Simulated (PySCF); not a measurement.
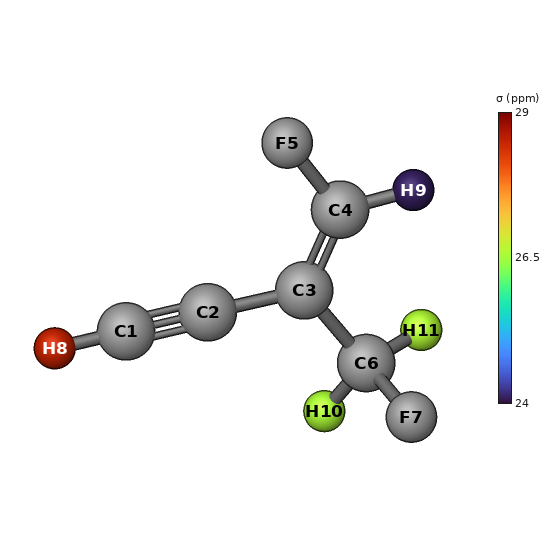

Atoms are coloured by their isotropic NMR shieldings (H only, the others grey). Geometry: an image of a reaction path computed with GFN2-xTB, not a minimum. Method: GIAO PBE0/pcSseg-1 NMR shielding, non-relativistic, gas phase (PySCF 2.14.0).

> Which H atom is the most shielded (lowest chemical shift)?

H8 (28.51 ppm).

> Which H atom is the least shielded (highest chemical shift)?

H9 (24.11 ppm).

> How wide is the range of H shifts?

4.40 ppm.

Give the isotropic NMR shieldings of the H atoms atom by atom.

```
atom  σ (ppm)
  H8    28.51
  H9    24.11
 H10    26.56
 H11    26.61
```

The PBE0/pcSseg-1 NMR shielding run behind this (11 atoms in its input) took 13 s of wall time on one thread of Intel Xeon Platinum 8488C, with a peak memory of 0.73 GiB. The host was shared with other jobs.
